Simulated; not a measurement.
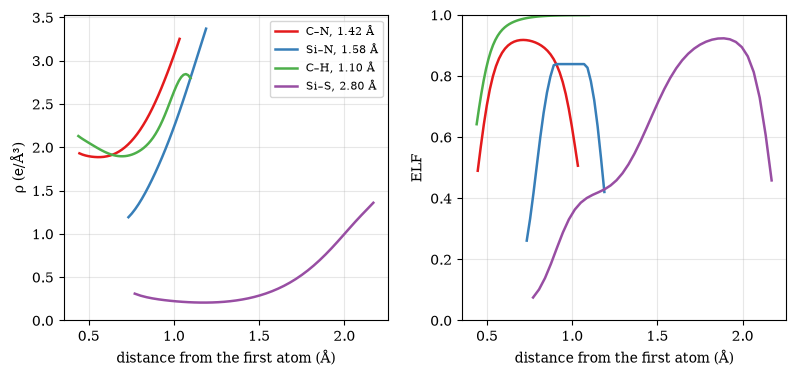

The picture shows: CH₅NSi···H₂S. Electron density and electron localisation function along straight lines between neighbouring atoms. The curves leave out the atomic cores.

The product side of a reaction path; geometry: PBE0-D4/def2-TZVP.

These are results of RKS PBE0-D4/def2-TZVPP, not measurements.

```csv
atom,x (Å),y (Å),z (Å)
Si,-0.3884,-0.8635,-0.9058
S,1.7958,-1.9007,0.5062
N,-0.3556,0.7096,-0.7180
C,-0.8588,1.6391,0.2376
H,2.4699,-0.8169,0.0876
H,-1.2554,-1.8550,-0.1954
H,0.1999,-1.4272,-2.1386
H,1.3745,-1.2768,1.6179
H,-1.5455,1.2176,0.9883
H,-1.3975,2.4510,-0.2672
H,-0.0391,2.1227,0.7874
```

Question: What can be read from the curves?

Answer: C–N (1.42 Å): ρ is about 2 e/Å³ halfway; the ELF peaks at about 0.90 between the atoms (a covalent bond).
Si–N (1.58 Å): ρ is about 1.3 e/Å³ halfway; the ELF peaks at about 0.85 between the atoms: a polar covalent bond.
C–H (1.10 Å): the density is about 2 e/Å³ at the midpoint; the ELF climbs to about 1 towards the hydrogen, as it does in any bond to H; an ordinary covalent bond to hydrogen.
Si1···S2 (2.80 Å): the density falls to about 0.21 e/Å³ on the way; the ELF peaks at about 0.90 in the valence shell of S, 0.9 Å from its nucleus, and is about 0.60 at the midpoint.

Run time: the PBE0-D4/def2-TZVPP run behind this (11 atoms in its input) took 2.6 s on 4 threads of Arm Neoverse V2. Command: `dft run in.yaml --threads 4 --pin off --events-out ev --progress --plain --max-ram 9574MiB`. The host was shared, so the time is rough. The program was a development build.
